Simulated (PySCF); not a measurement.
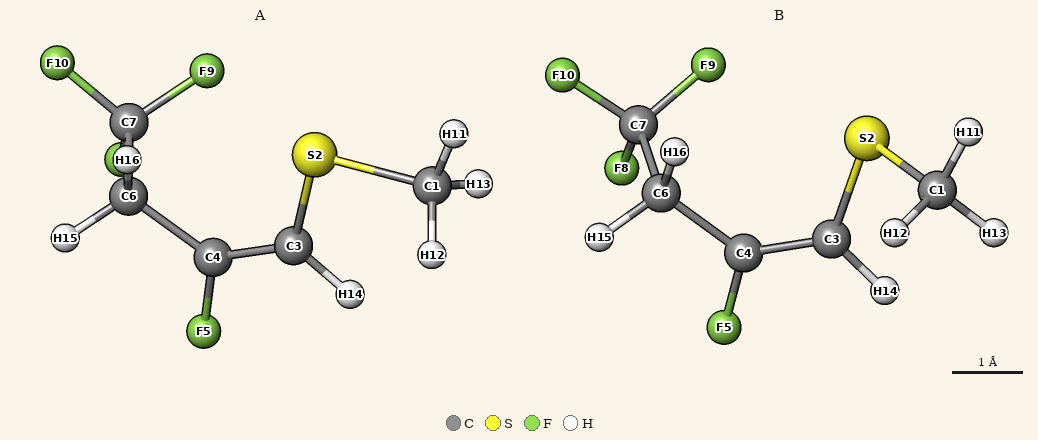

Two geometries of C₅H₆F₄S, drawn at one scale. One is the start of a relaxation, the other its converged end. Style: ball-and-stick. Shown at a tilt.

The calculation used PBE0-D3(BJ)/def2-SVP geometry optimisation, gas phase (PySCF 2.14.0, density-fitted response routines). 

> Which of the two is the end point?

Structure B is the relaxed one. The start comes from GFN2-xTB. The largest move after the best rigid fit is that of H12, 0.94 Å. Largest moves by element: H 0.94 Å, S 0.84 Å, C 0.48 Å, F 0.35 Å. Near-neighbour distances that change, for instance: C4–F5 1.355 → 1.336 Å, C1–H11 1.085 → 1.099 Å, C1–H12 1.086 → 1.099 Å, C6–C7 1.525 → 1.513 Å. Bond angles that change, for instance: C4–C6–C7 111.4° → 113.9°, S2–C3–H14 116.0° → 118.5°. Among other motions, groups turn about S2–C3 by about 45°. After 9 geometry steps the energy has fallen by 3.11 kcal/mol. Largest force component: 0.84 eV/Å at the start, 0.017 eV/Å at the end. The run took roughly 4 core-minutes on a shared host.
